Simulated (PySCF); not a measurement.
Atomic calculation for P⁺

P⁺, configuration 1s2 2s2 2p6 3s2 3p1 3d1, multiplicity 3. Computed at this level: unrestricted TPSS, aug-cc-pV(Q+d)Z, non-relativistic, point nucleus (PySCF).

Input:
```python
from pyscf import gto, scf, dft, mp, cc
import basis_set_exchange as bse
mol = gto.M(atom="P 0 0 0", charge=1, spin=2, symmetry="D2h",
            basis=gto.basis.parse(bse.get_basis("aug-cc-pV(Q+d)Z", elements=["P"], fmt="nwchem")))
mf = dft.UKS(mol, xc="TPSS")
mf.irrep_nelec = {'Ag': (3, 3), 'B2g': (1, 0), 'B1u': (1, 1), 'B2u': (2, 1), 'B3u': (1, 1)}
mf.kernel()
```

The script is an equivalent of what the driver set up; the driver started from orbitals of its own, so the log can be shorter than this script's would be, and it computed the properties (radii, ⟨L²⟩, response) afterwards. It held the occupations shell by shell, which the script's counts by irreducible representation don't always enforce.

Hardware: 1 CPU thread, shared host.

Log (extracts):
```
damping factor = 0
level_shift factor = 0
DIIS = <class 'pyscf.scf.diis.CDIIS'>
diis_start_cycle = 1
diis_space = 10
diis_damp = 0
SCF conv_tol = 1e-09
SCF conv_tol_grad = None
number electrons alpha = 8  beta = 6
XC functionals = TPSS
    J. Tao, J. P. Perdew, V. N. Staroverov, and G. E. Scuseria.,  Phys. Rev. Lett. 91, 146401 (2003)
    J. P. Perdew, J. Tao, V. N. Staroverov, and G. E. Scuseria.,  J. Chem. Phys. 120, 6898 (2004)
    J. Tao, J. P. Perdew, V. N. Staroverov, and G. E. Scuseria.,  Phys. Rev. Lett. 91, 146401 (2003)
    J. P. Perdew, J. Tao, V. N. Staroverov, and G. E. Scuseria.,  J. Chem. Phys. 120, 6898 (2004)
cycle= 1 E= -340.508357598459  delta_E= -0.00852  |g|= 0.0299  |ddm|= 0.831
cycle= 2 E= -340.508650326983  delta_E= -0.000293  |g|= 0.00477  |ddm|= 0.264
cycle= 3 E= -340.508670484566  delta_E= -2.02e-05  |g|= 0.00133  |ddm|= 0.0421
cycle= 4 E= -340.508671371609  delta_E= -8.87e-07  |g|= 0.00023  |ddm|= 0.00821
cycle= 5 E= -340.508671388045  delta_E= -1.64e-08  |g|= 3.9e-06  |ddm|= 0.00174
cycle= 6 E= -340.508671388055  delta_E= -9.89e-12  |g|= 2.37e-07  |ddm|= 1.95e-05
converged SCF energy = -340.508671388055  <S^2> = 2.0025307  2S+1 = 3.0016866
```

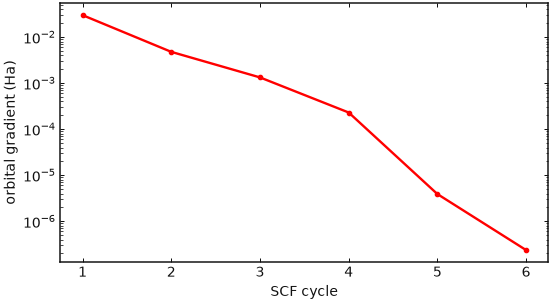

**Figure 1.** Convergence: orbital gradient against the SCF cycle. The residual falls at every step. It goes from 0.030 to 2.4×10⁻⁷ in 6 steps.

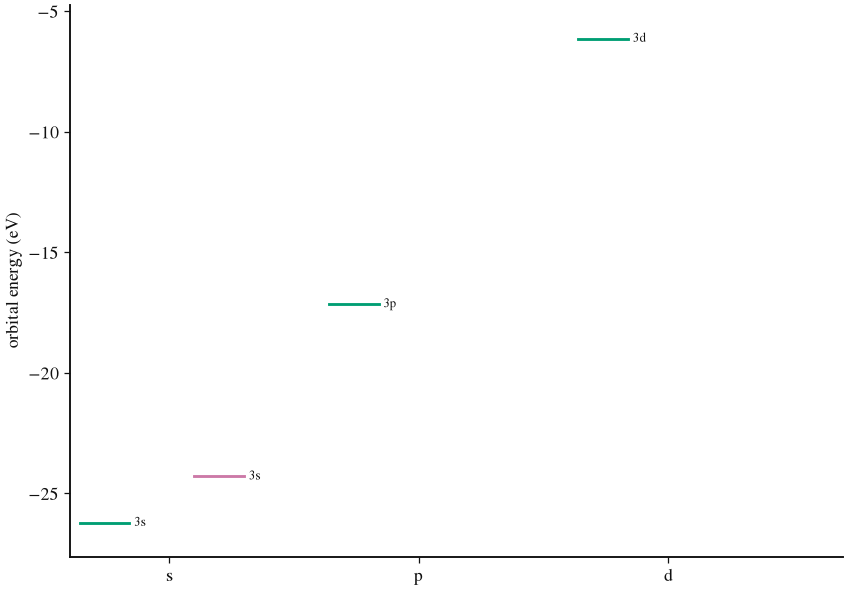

**Figure 2.** Orbital energies of the mean field, from the top down to −26.2 eV, by angular momentum, α spin at the left of each column and β at the right; ×n counts the orbitals under one label. Empty levels that the record names by l alone aren't drawn. The highest filled orbital is 3d α at −6.14 eV, the lowest empty one p α at −16.6 eV.

Results in brief:

```tsv
quantity	value
outcome	converged
total energy	−340.508671 hartree
kinetic energy	339.292140 hartree
⟨S²⟩	2.003
⟨L²⟩	8.02
SCF iterations	6
CPU time	44 s (integrals apart)
```

Remarks:

The driver held the occupations shell by shell, and empty p levels lie below the filled 3d. This is not the ground configuration of the species. ⟨L²⟩ departs from that of the intended term, so the determinant mixes terms. Caveats: unstable response matrix: no polarizability.
